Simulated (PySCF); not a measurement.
## Electronic structure of C4H7N3O2Si in real space

```xyz
17

C    -3.8807    0.0428    0.3926
C    -2.9655   -0.8683    0.0840
C    -1.5680   -0.5389   -0.0416
N    -0.9988    0.6232    0.1139
C     0.3174    0.3552   -0.1111
O     1.2247    1.2735   -0.0380
Si    2.8503    1.1151   -0.3139
N     3.3874   -0.3027    0.4856
N     0.5433   -0.9082   -0.3932
O    -0.6857   -1.4999   -0.3498
H    -4.9223   -0.2110    0.4858
H    -3.5948    1.0674    0.5564
H    -3.2062   -1.9071   -0.0884
H     3.3270    2.2941    0.3904
H     3.0236    1.1642   -1.7689
H     4.3552   -0.5745    0.4458
H     2.7862   -1.1130    0.4394
```

Geometry: GFN2-xTB.

Theory: PBE0/pcSseg-1, SCF density, gas phase, non-relativistic in PySCF 2.14.0.

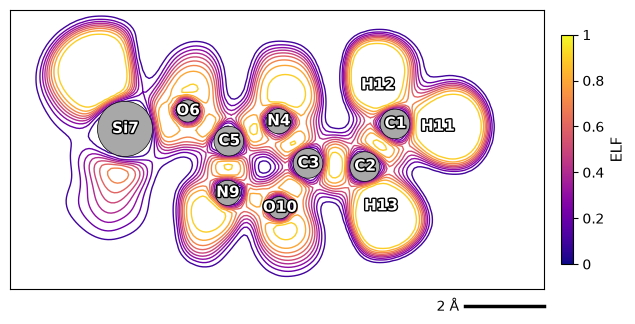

Figure 1. Electron localisation function on the plane of atoms C3, C2 and H13. Grey discs cover the atomic cores.

**What does the map show?**

The plane passes through C, N, O, Si and H nuclei. C–O (1.29 Å): the ELF peaks at about 0.90 between the atoms (a short, strongly polar bond). C–N (1.30 Å): the ELF peaks at about 0.90 between the atoms: a covalent bond. C–C (1.33 Å): the ELF peaks at about 0.95 between the atoms; a multiple bond. N–O (1.36 Å): the ELF peaks at about 0.85 between the atoms; localised, covalent bonding. Si–O (1.66 Å): the ELF peaks at about 0.90 between the atoms; a polar covalent bond. The ELF also peaks beside O10, N9, N4 and O6, away from the bonds: lone-pair regions.

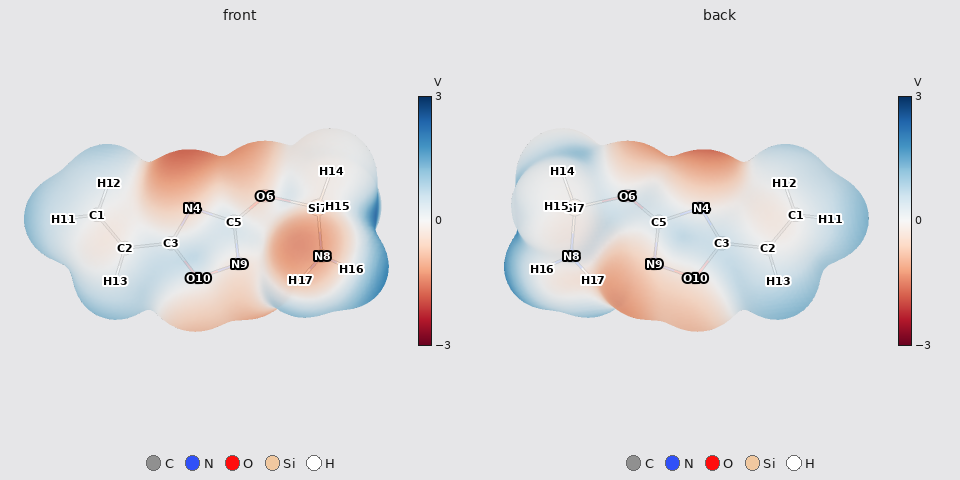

Figure 2. The electrostatic potential painted on the density surface at 0.002 e/bohr³, seen from the front and from behind; red is negative and blue positive.

**Which sites attract a positive test charge, and which a negative one?**

A positive charge is drawn to the negative regions and a negative charge to the positive ones. The most negative region (about −1.6 V) lies over N4, the most positive (about +2.0 V) over Si7. N4 is a likely acceptor of a hydrogen bond.

The PBE0/pcSseg-1 NMR shielding run behind this (17 atoms in its input) took 94 s on one thread of Arm Neoverse N1, with a peak memory of 0.93 GiB. The host was shared with other jobs, which can slow a run.
